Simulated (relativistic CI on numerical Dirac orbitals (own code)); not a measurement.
# Relativistic CI calculation for Pt⁴⁺

- system: Pt⁴⁺.
- method: Dirac-Coulomb-Breit CI, KLI orbitals optimised for each configuration, model QED (radiative potential, 1s self-energy scaled to tabulated hydrogen-like ionisation energies), valence Slater integrals scaled by 0.8, one configuration in a parametric crystal field (relativistic CI on numerical Dirac orbitals, in-house)

Results in brief:

- outcome: converged
- levels computed: 141
- hardware: 1 CPU thread, shared host

Input file:
```
atom Pt  Z=78  charge=4  electrons=74
nucleus A=195  rms_radius_fm=5.4270
hamiltonian dirac-coulomb  breit=on  qed=on  c_scale=1
orbitals kli  potential=per-configuration
slater_scale 0.8
correlation none
mixing on
configurations
  [Xe] 4f14 5d6
end
crystal_field D3d 10Dq=55850 Dsigma=-270 Dtau=460
```

The program writes its results to a structured record and prints no log; tables and figures of this report are taken from that record.

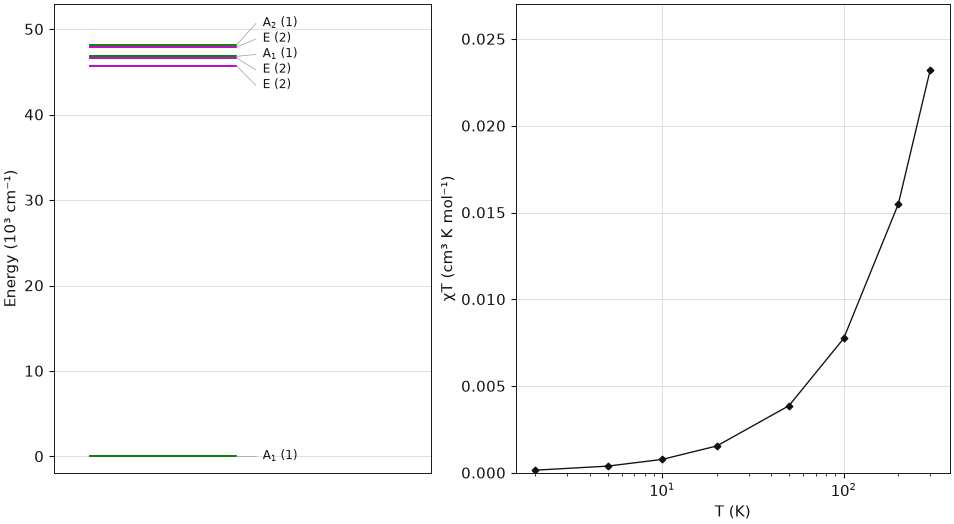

*Pt⁴⁺ (5d⁶) in a field of D3d symmetry with 10Dq = 55,850, Dσ = −270, Dτ = 460 cm⁻¹. Labels give the double-group representation and, in brackets, the degeneracy; the lowest 6 of 141 levels are drawn. One open-shell configuration in a parametric field without covalency; powder susceptibility by Van Vleck's formula.*

The ground level is A₁, a singlet, with total spin S = 0.10 (from expectation values). The next level lies at 45,700 cm⁻¹ (E). The field lowers the ground state by 104,000 cm⁻¹ against the free ion. χT is close to 0 cm³ K mol⁻¹ at 2 K, close to 0 at 50 K and 0.0232 at 300 K, an effective moment of 0.43 μB at room temperature.
